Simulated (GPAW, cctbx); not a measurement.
# GaN: does the functional change the density? PBE, LDA, RPBE and r²SCAN

GaN (space group Fm3̄m, No. 225); a = 4.284 Å. The same cell was run with PBE, LDA, RPBE and r²SCAN in GPAW, and the bars show how far three structure factors of the conventional cell lie from those by PBE. The geometry is the one relaxed with PBE. Core electrons are frozen as in free atoms, for r²SCAN as in those by PBE.

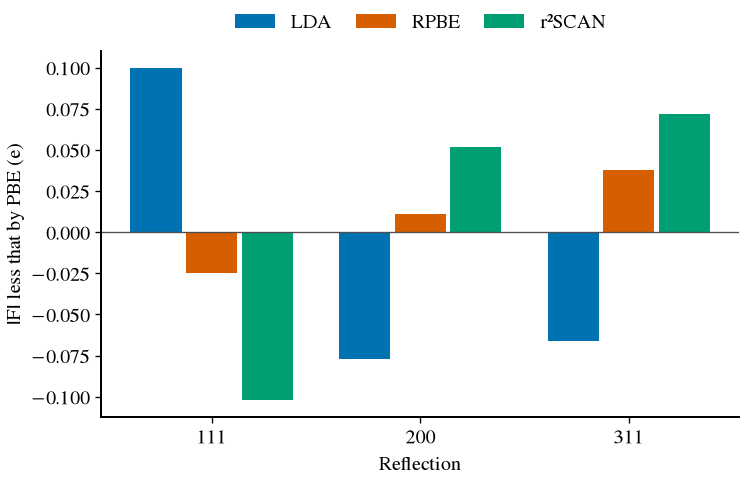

| functional | F(111) (e) | F(200) (e) | F(311) (e) |
| --- | --- | --- | --- |
| PBE | 79.776 | 111.703 | 64.838 |
| LDA | 79.876 | 111.626 | 64.772 |
| RPBE | 79.751 | 111.714 | 64.876 |
| r²SCAN | 79.674 | 111.755 | 64.910 |

The largest difference is −0.102 e, by r²SCAN on 111. For comparison, bonding itself changes |F| of 111 by −1.489 e with PBE, so the choice of functional is a small correction to it. This is not the usual form of GaN, which has the space group P6₃mc.

Values given without a source come from calculations.

Run times and hardware (GaN), on shared hosts:

| program | run | level | atoms | k-mesh | cutoff | hardware | runs | wall time |
| --- | --- | --- | --- | --- | --- | --- | --- | --- |
| GPAW | SCF and density | PBE | 2 | 8×8×8 | 550 eV | 4 MPI ranks of Arm Neoverse V1 | 1 | 4.9 s |
| cctbx | structure factors | – | – | – | – | 1 thread of Arm Neoverse V1 | 3 | 0.28 to 0.3 s each |
| GPAW | SCF and density | LDA | 2 | 8×8×8 | 550 eV | 4 MPI ranks of Arm Neoverse V1 | 1 | 4.7 s |
| GPAW | SCF and density | RPBE | 2 | 8×8×8 | 550 eV | 4 MPI ranks of Arm Neoverse V1 | 1 | 4.9 s |
| GPAW | SCF and density | r2SCAN | 2 | 8×8×8 | 550 eV | 4 MPI ranks of Arm Neoverse V1 | 1 | 7.3 s |

Each time is that of one step. Some steps read the files of earlier runs, which need not all be listed here.
